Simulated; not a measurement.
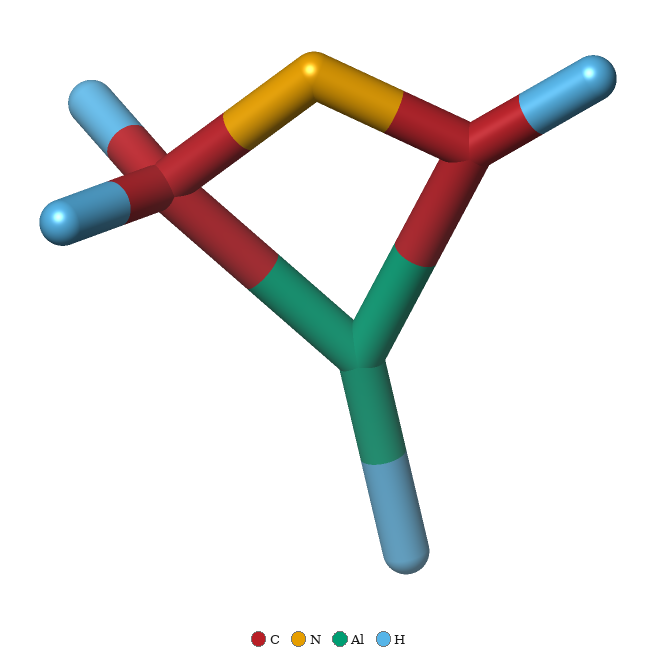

A stick model of a molecule.

The computed structure is the end point of a PBE0-D4/def2-TZVP optimisation. No frequency run is at hand to confirm it as a minimum.

Describe the molecule.

The molecule is C2H4AlN. Coordination, clear cases only: 1 N bent.

More results for the same structure follow; atom numbers are the same in all pictures, views and colours differ.

**Geometry**

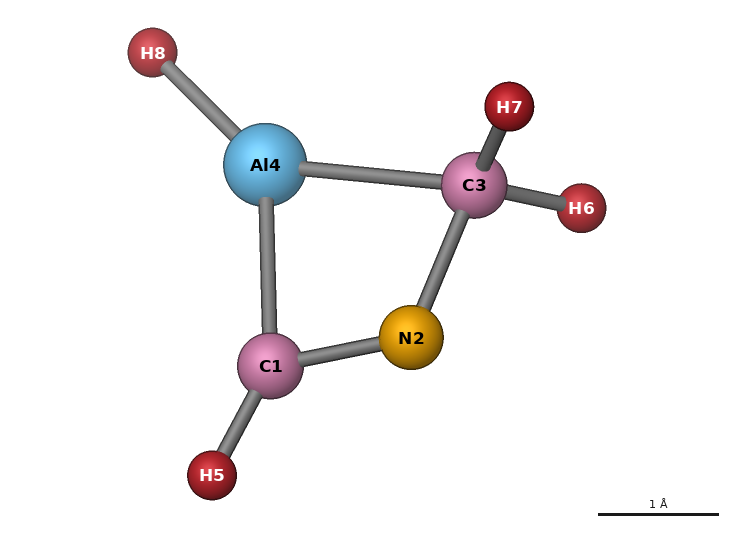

No frequency run is at hand to confirm it as a minimum.

Which atoms are bonded, and how long are the bonds?

| bond | length (Å) |
| --- | --- |
| C1–N2 | 1.282 |
| C1–Al4 | 1.954 |
| C1–H5 | 1.091 |
| N2–C3 | 1.485 |
| C3–Al4 | 1.971 |
| C3–H6 | 1.093 |
| C3–H7 | 1.093 |
| Al4–H8 | 1.598 |

**Charges**

The questions are on Mulliken charges. No frequency run is at hand to confirm it as a minimum. Level of theory: RKS PBE0-D4/def2-TZVP.

List the Mulliken charges.

```csv
atom,value (e)
C1,−0.21
N2,−0.10
C3,−0.32
Al4,0.34
H5,0.13
H6,0.13
H7,0.13
H8,−0.10
```

**Electronic properties**

No frequency run is at hand to confirm it as a minimum. Level of theory: RKS r2SCAN-D4/def2-TZVPP.

**Give the dispersion correction at this level.**

−3.2 kJ/mol.

**Dipole moment**

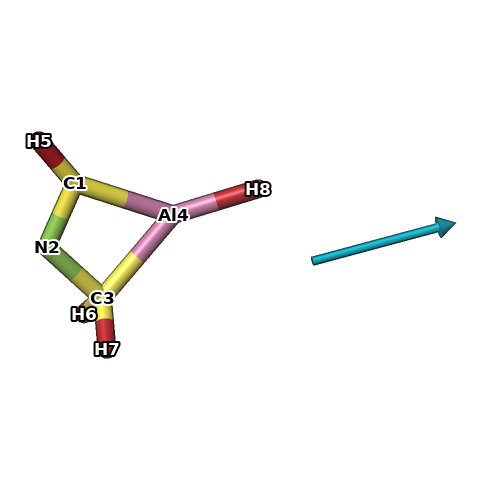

The arrow beside the molecule shows the direction of the dipole moment, from the negative to the positive end (its length means nothing). No frequency run is at hand to confirm it as a minimum. Method: RKS PBE0-D4/def2-TZVP.

**Estimate the dipole moment.**

1.69 D; it points from the side of N2 to the side of H8 (the outermost atoms at the two ends).

Mulliken values depend strongly on the basis set and can even reverse the polarity of a bond.

Wall-clock times with 8 atoms in the input: r2SCAN-D4/def2-TZVPP, 3.4 s; PBE0-D4/def2-TZVP, 42 s. They ran on 2 threads of Arm Neoverse V2. Launch command: `dft run in.yaml --threads 2 --pin off --events-out ev --progress --plain --max-ram 4352MiB`. Each time covers all that its run computed. The hosts were shared, and the program was a development build.
